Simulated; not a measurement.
Geometry relaxation of AlH3SClF (part 1 of 2)

- system: AlH3SClF
- method: RKS r2SCAN-D4/def2-SVP

It belongs to a series of runs on one base structure; here: end point A relaxed. Figures and captions count atoms from 1; the log counts them from 0 in places.

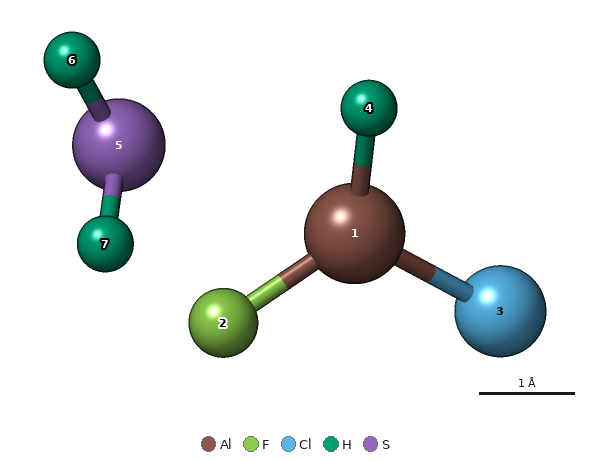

**Figure 1.** The input geometry (ball-and-stick view, seen at a tilt; atoms are numbered from 1 in the order of the input). Sticks mark near contacts.

Input:
```yaml
crystal:
  periodic: [false, false, false]
  atoms:
    - { symbol: Al, position_ang: [0.080385, 0.242051, -0.150028] }
    - { symbol: F, position_ang: [0.034938, 0.157533, 1.530613] }
    - { symbol: Cl, position_ang: [1.88138, 0.862139, -1.012823] }
    - { symbol: H, position_ang: [-1.247715, 0.056417, -0.957383] }
    - { symbol: S, position_ang: [0.60261, -2.981297, 0.95393] }
    - { symbol: H, position_ang: [-0.722892, -3.241998, 0.915549] }
    - { symbol: H, position_ang: [0.417194, -1.913444, 1.810543] }
basis:
  gaussian: { orbitals: def2-SVP }
hamiltonian:
  xc: r2scan
  dispersion: d4
relax:
  f_tol: 0.03
  max_steps: 50
```

Run on 2 threads of AMD EPYC (Zen 3), 32 GiB of memory available, shared host.

Launch command:
```bash
dft run input.yaml --threads 2 --pin off --max-ram 3072MiB --backend cpu --events-out ev --progress --plain --runs-dir out
```

What the program printed:
```
The last accepted step is kept in [file] (removed where the run ends without a failure and the disk answers)
Engine: dft, x86_64-unknown-linux-gnu
Functional definition: r2SCAN
  parameter k0 = 0.174
  parameter k1 = 0.065
  parameter a1 = 4.9479
  exchange = r2scan_x(k0 = k0, k1 = k1, a1 = a1)
  correlation = r2scan_c
915 factors; their error is unknown
mean field evaluation 1: about -32707.4264 eV, gradient 3.7e1 eV
mean field evaluation 2: about -32701.1231 eV, gradient 7.3e1 eV
mean field evaluation 4: about -32709.7449 eV, gradient 2.1e0 eV
mean field evaluation 8: about -32709.7549 eV, gradient 2.4e-2 eV
mean field evaluation 16: about -32709.6983 eV, gradient 3.6e-5 eV
mean field -32709.69834833 eV, -1202.0592428713 hartree, gradient 3.6e-5 eV, S^2 0.000000; 0 other end points of the search recorded, 0 dependent functions left out
the calculation of the forces begins
reference -32709.69835941 eV, -1202.0592432785 hartree; 29, 29 occupied and 54, 54 virtual orbitals, 915 factors
relax step   1: F+E_penalty+E_count = -32709.73343802 eV  Δ(F+E_penalty+E_count) = +0.000e0 eV  max|allowed force component| = 7.850e-1 eV/Å  Δτ_max = 0.0000 Å  (26 SCF iters, accepted)
these checks for a lower state are left out or cut short: starts, cluster_reference, orbital_swaps, neighbouring_geometries, increment
915 factors; their error is unknown
mean field -32709.82930973 eV, -1202.0640556140 hartree, gradient 1.3e-5 eV, S^2 0.000000; 0 other end points of the search recorded, 0 dependent functions left out
[... from here on the field's lines of each further geometry are left out, up to the last ...]
relax step   2: F+E_penalty+E_count = -32709.86504065 eV  Δ(F+E_penalty+E_count) = -1.316e-1 eV  max|allowed force component| = 7.143e-1 eV/Å  Δτ_max = 0.1947 Å  (34 SCF iters, accepted)
relax step   3: F+E_penalty+E_count = -32709.98597766 eV  Δ(F+E_penalty+E_count) = -1.209e-1 eV  max|allowed force component| = 6.829e-1 eV/Å  Δτ_max = 0.1949 Å  (29 SCF iters, accepted)
relax step   4: F+E_penalty+E_count = -32710.07194328 eV  Δ(F+E_penalty+E_count) = -8.597e-2 eV  max|allowed force component| = 5.774e-1 eV/Å  Δτ_max = 0.1903 Å  (28 SCF iters, accepted)
relax step   5: F+E_penalty+E_count = -32710.06269428 eV  Δ(F+E_penalty+E_count) = +9.249e-3 eV  max|allowed force component| = 1.093e0 eV/Å  Δτ_max = 0.1987 Å  (28 SCF iters, rejected (line search))
relax step   6: F+E_penalty+E_count = -32710.12175524 eV  Δ(F+E_penalty+E_count) = -4.981e-2 eV  max|allowed force component| = 8.865e-2 eV/Å  Δτ_max = 0.0964 Å  (27 SCF iters, accepted)
relax step   7: F+E_penalty+E_count = -32710.12593507 eV  Δ(F+E_penalty+E_count) = -4.180e-3 eV  max|allowed force component| = 1.700e-1 eV/Å  Δτ_max = 0.0975 Å  (28 SCF iters, accepted)
relax step   8: F+E_penalty+E_count = -32710.13012811 eV  Δ(F+E_penalty+E_count) = -4.193e-3 eV  max|allowed force component| = 7.645e-2 eV/Å  Δτ_max = 0.0541 Å  (27 SCF iters, accepted)
relax step   9: F+E_penalty+E_count = -32710.13093618 eV  Δ(F+E_penalty+E_count) = -8.081e-4 eV  max|allowed force component| = 3.136e-2 eV/Å  Δτ_max = 0.0197 Å  (28 SCF iters, accepted)
relax step  10: F+E_penalty+E_count = -32710.13226058 eV  Δ(F+E_penalty+E_count) = -1.324e-3 eV  max|allowed force component| = 1.242e-1 eV/Å  Δτ_max = 0.0588 Å  (27 SCF iters, accepted)
relax step  11: F+E_penalty+E_count = -32710.12983626 eV  Δ(F+E_penalty+E_count) = +2.424e-3 eV  max|allowed force component| = 4.250e-1 eV/Å  Δτ_max = 0.1953 Å  (27 SCF iters, rejected (line search))
relax step  12: F+E_penalty+E_count = -32710.13231435 eV  Δ(F+E_penalty+E_count) = -5.377e-5 eV  max|allowed force component| = 6.874e-2 eV/Å  Δτ_max = 0.0740 Å  (28 SCF iters, accepted)
relax step  13: F+E_penalty+E_count = -32710.13553166 eV  Δ(F+E_penalty+E_count) = -3.217e-3 eV  max|allowed force component| = 1.832e-1 eV/Å  Δτ_max = 0.0970 Å  (28 SCF iters, accepted)
relax step  14: F+E_penalty+E_count = -32710.13675747 eV  Δ(F+E_penalty+E_count) = -1.226e-3 eV  max|allowed force component| = 8.817e-2 eV/Å  Δτ_max = 0.0256 Å  (27 SCF iters, accepted)
relax step  15: F+E_penalty+E_count = -32710.13718391 eV  Δ(F+E_penalty+E_count) = -4.264e-4 eV  max|allowed force component| = 5.887e-2 eV/Å  Δτ_max = 0.0510 Å  (28 SCF iters, accepted)
relax step  16: F+E_penalty+E_count = -32710.13857548 eV  Δ(F+E_penalty+E_count) = -1.392e-3 eV  max|allowed force component| = 6.238e-2 eV/Å  Δτ_max = 0.0477 Å  (28 SCF iters, accepted)
relax step  17: F+E_penalty+E_count = -32710.13880452 eV  Δ(F+E_penalty+E_count) = -2.290e-4 eV  max|allowed force component| = 2.657e-1 eV/Å  Δτ_max = 0.0983 Å  (27 SCF iters, accepted)
relax step  18: F+E_penalty+E_count = -32710.14026460 eV  Δ(F+E_penalty+E_count) = -1.460e-3 eV  max|allowed force component| = 1.041e-1 eV/Å  Δτ_max = 0.0105 Å  (28 SCF iters, accepted)
relax step  19: F+E_penalty+E_count = -32710.14169977 eV  Δ(F+E_penalty+E_count) = -1.435e-3 eV  max|allowed force component| = 3.425e-2 eV/Å  Δτ_max = 0.0552 Å  (27 SCF iters, accepted)
relax step  20: F+E_penalty+E_count = -32710.14193881 eV  Δ(F+E_penalty+E_count) = -2.390e-4 eV  max|allowed force component| = 5.406e-2 eV/Å  Δτ_max = 0.0140 Å  (29 SCF iters, accepted)
relax step  21: F+E_penalty+E_count = -32710.13949075 eV  Δ(F+E_penalty+E_count) = +2.448e-3 eV  max|allowed force component| = 5.101e-1 eV/Å  Δτ_max = 0.1961 Å  (28 SCF iters, rejected (line search))
relax step  22: F+E_penalty+E_count = -32710.14297922 eV  Δ(F+E_penalty+E_count) = -1.040e-3 eV  max|allowed force component| = 1.649e-1 eV/Å  Δτ_max = 0.0957 Å  (26 SCF iters, accepted)
relax step  23: F+E_penalty+E_count = -32710.14122089 eV  Δ(F+E_penalty+E_count) = +1.758e-3 eV  max|allowed force component| = 2.004e-1 eV/Å  Δτ_max = 0.0974 Å  (27 SCF iters, rejected (line search))
relax step  24: F+E_penalty+E_count = -32710.14480786 eV  Δ(F+E_penalty+E_count) = -1.829e-3 eV  max|allowed force component| = 5.108e-2 eV/Å  Δτ_max = 0.0469 Å  (27 SCF iters, accepted)
relax step  25: F+E_penalty+E_count = -32710.14585339 eV  Δ(F+E_penalty+E_count) = -1.046e-3 eV  max|allowed force component| = 4.215e-2 eV/Å  Δτ_max = 0.0491 Å  (28 SCF iters, accepted)
relax step  26: F+E_penalty+E_count = -32710.14695682 eV  Δ(F+E_penalty+E_count) = -1.103e-3 eV  max|allowed force component| = 1.302e-1 eV/Å  Δτ_max = 0.0732 Å  (28 SCF iters, accepted)
relax step  27: F+E_penalty+E_count = -32710.14681419 eV  Δ(F+E_penalty+E_count) = +1.426e-4 eV  max|allowed force component| = 2.524e-1 eV/Å  Δτ_max = 0.1034 Å  (27 SCF iters, rejected (line search))
relax step  28: F+E_penalty+E_count = -32710.14832651 eV  Δ(F+E_penalty+E_count) = -1.370e-3 eV  max|allowed force component| = 3.955e-2 eV/Å  Δτ_max = 0.0517 Å  (27 SCF iters, accepted)
relax step  29: F+E_penalty+E_count = -32710.14932365 eV  Δ(F+E_penalty+E_count) = -9.971e-4 eV  max|allowed force component| = 4.783e-2 eV/Å  Δτ_max = 0.0555 Å  (28 SCF iters, accepted)
relax step  30: F+E_penalty+E_count = -32710.15054170 eV  Δ(F+E_penalty+E_count) = -1.218e-3 eV  max|allowed force component| = 1.190e-1 eV/Å  Δτ_max = 0.0825 Å  (26 SCF iters, accepted)
relax step  31: F+E_penalty+E_count = -32710.15066321 eV  Δ(F+E_penalty+E_count) = -1.215e-4 eV  max|allowed force component| = 2.895e-1 eV/Å  Δτ_max = 0.0654 Å  (28 SCF iters, accepted)
relax step  32: F+E_penalty+E_count = -32710.15555188 eV  Δ(F+E_penalty+E_count) = -4.889e-3 eV  max|allowed force component| = 3.491e-2 eV/Å  Δτ_max = 0.1006 Å  (27 SCF iters, accepted)
relax step  33: F+E_penalty+E_count = -32710.15694380 eV  Δ(F+E_penalty+E_count) = -1.392e-3 eV  max|allowed force component| = 1.687e-2 eV/Å  Δτ_max = 0.0500 Å  (27 SCF iters, accepted)
relax step  34: F+E_penalty+E_count = -32710.15206768 eV  Δ(F+E_penalty+E_count) = +4.876e-3 eV  max|allowed force component| = 5.772e-1 eV/Å  Δτ_max = 0.1955 Å  (27 SCF iters, rejected (line search))
relax step  35: F+E_penalty+E_count = -32710.15905927 eV  Δ(F+E_penalty+E_count) = -2.115e-3 eV  max|allowed force component| = 1.094e-1 eV/Å  Δτ_max = 0.0931 Å  (27 SCF iters, accepted)
relax step  36: F+E_penalty+E_count = -32710.15853905 eV  Δ(F+E_penalty+E_count) = +5.202e-4 eV  max|allowed force component| = 3.254e-1 eV/Å  Δτ_max = 0.0976 Å  (26 SCF iters, rejected (line search))
relax step  37: F+E_penalty+E_count = -32710.16008248 eV  Δ(F+E_penalty+E_count) = -1.023e-3 eV  max|allowed force component| = 5.374e-2 eV/Å  Δτ_max = 0.0479 Å  (28 SCF iters, accepted)
relax step  38: F+E_penalty+E_count = -32710.15902440 eV  Δ(F+E_penalty+E_count) = +1.058e-3 eV  max|allowed force component| = 1.224e-1 eV/Å  Δτ_max = 0.0488 Å  (27 SCF iters, rejected (line search))
relax step  39: F+E_penalty+E_count = -32710.16082435 eV  Δ(F+E_penalty+E_count) = -7.419e-4 eV  max|allowed force component| = 1.827e-2 eV/Å  Δτ_max = 0.0237 Å  (28 SCF iters, accepted)
relax step  40: F+E_penalty+E_count = -32710.16125475 eV  Δ(F+E_penalty+E_count) = -4.304e-4 eV  max|allowed force component| = 1.288e-2 eV/Å  Δτ_max = 0.0241 Å  (28 SCF iters, accepted)
relax step  41: F+E_penalty+E_count = -32710.16179235 eV  Δ(F+E_penalty+E_count) = -5.376e-4 eV  max|allowed force component| = 4.189e-2 eV/Å  Δτ_max = 0.0373 Å  (28 SCF iters, accepted)
relax step  42: F+E_penalty+E_count = -32710.16211787 eV  Δ(F+E_penalty+E_count) = -3.255e-4 eV  max|allowed force component| = 9.104e-2 eV/Å  Δτ_max = 0.0549 Å  (28 SCF iters, accepted)
relax step  43: F+E_penalty+E_count = -32710.16229428 eV  Δ(F+E_penalty+E_count) = -1.764e-4 eV  max|allowed force component| = 5.113e-2 eV/Å  Δτ_max = 0.0036 Å  (23 SCF iters, accepted)
relax step  44: F+E_penalty+E_count = -32710.16237590 eV  Δ(F+E_penalty+E_count) = -8.162e-5 eV  max|allowed force component| = 3.185e-2 eV/Å  Δτ_max = 0.0158 Å  (29 SCF iters, accepted)
the calculation of the forces begins
reference -32710.12421166 eV, -1202.0748930601 hartree; 29, 29 occupied and 54, 54 virtual orbitals, 915 factors
relax step  45: F+E_penalty+E_count = -32710.16243586 eV  Δ(F+E_penalty+E_count) = -5.996e-5 eV  max|allowed force component| = 1.299e-2 eV/Å  Δτ_max = 0.0125 Å  (28 SCF iters, accepted)
```

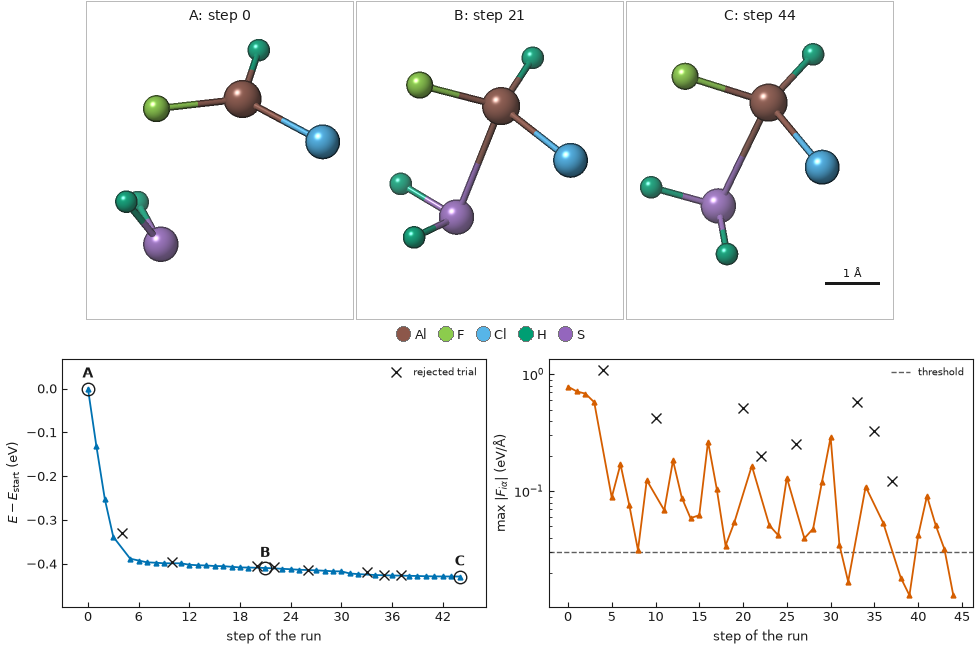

**Figure 2.** Frames of the relaxation (ball-and-stick view, seen at a tilt) above the curves, on which the letters mark them (the first geometry is step 0 here and step 1 in the log).

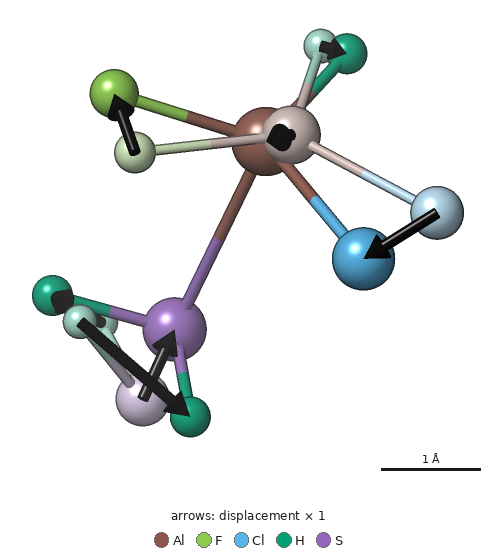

**Figure 3.** Start (faint) and end (solid) with the displacements as black arrows, at true length (ball-and-stick view, seen at a tilt). The two geometries are laid on each other by the best rigid fit. The largest move after the best rigid fit is that of H7, 1.49 Å. By element the largest moves are H 1.49 Å, Cl 0.89 Å, S 0.81 Å, F 0.74 Å, Al 0.41 Å. Among the contacts that change: Al1–S5 3.447 → 2.567 Å, Al1–Cl3 2.091 → 2.127 Å, S5–H7 1.381 → 1.354 Å, Al1–H4 1.565 → 1.572 Å. New bonds form: Al1–S5 (3.45 → 2.57 Å). Among the angles that change: Cl3–Al1–H4 123.6° → 120.4°, F2–Al1–Cl3 116.7° → 114.5°. Over 44 geometry steps the energy falls by 0.429 eV. Largest force component: 0.78 eV/Å at the start, 0.013 eV/Å at the end. The line search rejected the trial steps at points 4, 10, 20, 22, 26, 33, 35, 37 (counted from 0) and went back. (Atoms are counted from 1 in the order of the input.)

```
915 factors; their error is unknown
mean field -32710.12420099 eV, -1202.0748926677 hartree, gradient 1.1e-5 eV, S^2 0.000000; 1 other end points of the search recorded, 0 dependent functions left out
the calculation of the forces begins
reference -32710.12421166 eV, -1202.0748930601 hartree; 29, 29 occupied and 54, 54 virtual orbitals, 915 factors
Total energy: -32710.16244654 eV, -1202.0762981659 hartree
Atom 0 at    -0.123349    -0.088071    -0.054600 Å, force     0.012988     0.001650    -0.002164 eV/Å
Atom 1 at    -0.812447     0.258663     1.436891 Å, force    -0.007347     0.002457     0.009021 eV/Å
Atom 2 at     1.954996     0.344234    -0.188696 Å, force    -0.001048     0.000457    -0.001604 eV/Å
Atom 3 at    -1.029305    -0.047432    -1.338716 Å, force    -0.000789    -0.003521    -0.000756 eV/Å
Atom 4 at     0.086025    -2.577139     0.536137 Å, force    -0.003338    -0.008882    -0.003042 eV/Å
Atom 5 at    -0.401457    -2.289051     1.766874 Å, force    -0.002902     0.003565     0.001680 eV/Å
Atom 6 at     1.371438    -2.419804     0.932511 Å, force     0.002436     0.004273    -0.003136 eV/Å
Dipole moment:     0.001248    -0.780751     0.226531 e Å
```

Trajectory as extended XYZ (Å, eV, eV/Å), 45 frames, from step=1 to step=45:
```
7
Properties=species:S:1:pos:R:3:forces:R:3 step=1 energy=-32709.73344
Al    0.0804    0.2421   -0.1500    0.0443  -0.3757   0.3177
F     0.0349    0.1575    1.5306   -0.0195   0.1360  -0.2149
Cl    1.8814    0.8621   -1.0128    0.0028   0.0031   0.0003
H    -1.2477    0.0564   -0.9574    0.0058  -0.0009   0.0019
S     0.6026   -2.9813    0.9539   -0.1213   0.7850   0.2120
H    -0.7229   -3.2420    0.9155   -0.0054   0.0130   0.0074
H     0.4172   -1.9134    1.8105    0.0933  -0.5605  -0.3243
7
Properties=species:S:1:pos:R:3:forces:R:3 step=2 energy=-32709.86504
Al    0.1022    0.0979   -0.1121   -0.1348  -0.1620   0.5121
F     0.0131    0.2320    1.5744    0.0383  -0.0756  -0.3789
Cl    1.8760    0.7891   -0.9848    0.0967  -0.0801  -0.0251
H    -1.2370   -0.0083   -0.9212    0.0208  -0.1126  -0.0027
S     0.5927   -2.8337    0.8274   -0.3301   0.7143   0.1743
H    -0.7144   -3.2049    0.8951    0.1880   0.0901  -0.0747
H     0.4133   -1.8907    1.8117    0.1211  -0.3742  -0.2049
7
Properties=species:S:1:pos:R:3:forces:R:3 step=3 energy=-32709.98598
Al    0.1078    0.0184   -0.0971   -0.2389  -0.2198   0.6829
F     0.0111    0.2096    1.5924    0.0299   0.0386  -0.4651
Cl    1.8753    0.7348   -0.9736    0.1148  -0.0898  -0.0296
H    -1.2343   -0.0629   -0.9087    0.0196  -0.0704  -0.0155
S     0.5672   -2.6628    0.7372   -0.1833   0.3785   0.1699
H    -0.6950   -3.1453    0.8736    0.0823   0.1045  -0.1977
H     0.4138   -1.9103    1.8665    0.1757  -0.1416  -0.1447
7
Properties=species:S:1:pos:R:3:forces:R:3 step=4 energy=-32710.07194
Al    0.0933   -0.1238   -0.0377   -0.2777   0.4713   0.5205
F    -0.0164    0.2519    1.6266   -0.0072  -0.1067  -0.4578
Cl    1.8608    0.6002   -0.9312    0.1367  -0.1090  -0.0467
H    -1.2413   -0.1579   -0.8704   -0.0234  -0.1045  -0.0064
S     0.5729   -2.4931    0.6515   -0.0536  -0.0487   0.5774
H    -0.6835   -2.9960    0.7615    0.0355   0.0983  -0.1789
H     0.4600   -1.8999    1.8902    0.1897  -0.2007  -0.4081
7
Properties=species:S:1:pos:R:3:forces:R:3 step=5 energy=-32710.06269 accepted=F
Al    0.0359   -0.0440    0.0076    0.3881  -0.5447  -0.8953
F    -0.0751    0.2638    1.6216   -0.1471   0.4870   1.0932
Cl    1.8726    0.4200   -0.9160    0.0932   0.2375  -0.0822
H    -1.2726   -0.2297   -0.8127   -0.2515   0.0688  -0.1495
S     0.6353   -2.4572    0.6693   -0.0331  -0.1347  -0.2277
H    -0.6565   -2.8576    0.6215   -0.0099  -0.0592   0.1120
H     0.5063   -1.9140    1.8990   -0.0397  -0.0548   0.1494
7
Properties=species:S:1:pos:R:3:forces:R:3 step=6 energy=-32710.12176
Al    0.0675   -0.0772   -0.0104    0.0386   0.0524   0.0381
F    -0.0658    0.3196    1.6235    0.0019  -0.0335  -0.0656
Cl    1.8757    0.5270   -0.9280   -0.0085  -0.0212   0.0170
H    -1.2587   -0.1997   -0.8464   -0.0257  -0.0397  -0.0142
S     0.6027   -2.5098    0.6653   -0.0854   0.0476  -0.0794
H    -0.6876   -2.9298    0.6915    0.0682   0.0420   0.0155
H     0.5121   -1.9486    1.8948    0.0110  -0.0475   0.0887
7
Properties=species:S:1:pos:R:3:forces:R:3 step=7 energy=-32710.12594
Al    0.0586   -0.0645   -0.0166    0.0724  -0.0319   0.0290
F    -0.0871    0.3208    1.6142   -0.0168   0.0922   0.0127
Cl    1.8796    0.5124   -0.9310   -0.0410   0.0186   0.0161
H    -1.2641   -0.2198   -0.8564   -0.0012  -0.0022  -0.0227
S     0.6000   -2.4721    0.6588   -0.0317  -0.0165   0.0914
H    -0.6943   -2.8731    0.6779    0.0278  -0.0018   0.0435
H     0.5533   -2.0223    1.9436   -0.0096  -0.0583  -0.1700
7
Properties=species:S:1:pos:R:3:forces:R:3 step=8 energy=-32710.13013
Al    0.0616   -0.0618   -0.0096   -0.0010   0.0226   0.0022
F    -0.0960    0.3736    1.6061    0.0036  -0.0044   0.0158
Cl    1.8785    0.5178   -0.9249    0.0062   0.0009   0.0008
H    -1.2568   -0.2271   -0.8545   -0.0037  -0.0170  -0.0226
S     0.5929   -2.4818    0.6485    0.0203   0.0400   0.0626
H    -0.6975   -2.8862    0.6876   -0.0345  -0.0087   0.0177
H     0.5633   -2.0532    1.9373    0.0091  -0.0333  -0.0765
7
Properties=species:S:1:pos:R:3:forces:R:3 step=9 energy=-32710.13094
Al    0.0611   -0.0551   -0.0102   -0.0183  -0.0034   0.0314
F    -0.1028    0.3800    1.6059    0.0090  -0.0091  -0.0240
Cl    1.8809    0.5214   -0.9216    0.0041   0.0030   0.0061
H    -1.2527   -0.2334   -0.8608    0.0020  -0.0005  -0.0158
S     0.5867   -2.4814    0.6435    0.0073   0.0134   0.0042
H    -0.7046   -2.8833    0.6993   -0.0148   0.0033   0.0101
H     0.5773   -2.0667    1.9342    0.0106  -0.0067  -0.0118
7
Properties=species:S:1:pos:R:3:forces:R:3 step=10 energy=-32710.13226
Al    0.0511   -0.0536   -0.0159   -0.0104  -0.0126   0.0172
F    -0.1309    0.3718    1.5998    0.0046  -0.0022  -0.0054
Cl    1.8895    0.5158   -0.8950    0.0025   0.0010   0.0055
H    -1.2507   -0.2159   -0.8883    0.0068  -0.0086  -0.0087
S     0.5718   -2.4863    0.6290    0.0748   0.0083  -0.1242
H    -0.7170   -2.8742    0.7454   -0.0798  -0.0121   0.0261
H     0.6321   -2.0762    1.9154    0.0016   0.0262   0.0895
7
Properties=species:S:1:pos:R:3:forces:R:3 step=11 energy=-32710.12984 accepted=F
Al    0.0245   -0.0512   -0.0301   -0.0044  -0.0122   0.0274
F    -0.2219    0.3541    1.5829    0.0001  -0.0076  -0.0625
Cl    1.9154    0.5068   -0.8101   -0.0403  -0.0163   0.0214
H    -1.2354   -0.1890   -0.9733    0.0528  -0.0033   0.0418
S     0.5201   -2.4979    0.5719   -0.2414   0.0523   0.4250
H    -0.7707   -2.8230    0.8917    0.3525   0.1012  -0.0505
H     0.8138   -2.1183    1.8574   -0.1193  -0.1141  -0.4025
```

Run time: the r2SCAN-D4/def2-SVP relaxation behind this (7 atoms in its input) took 1.8 min (wall time) on 2 threads of AMD EPYC 7R43 (Zen 3). The machine was shared, and the program was a development build.
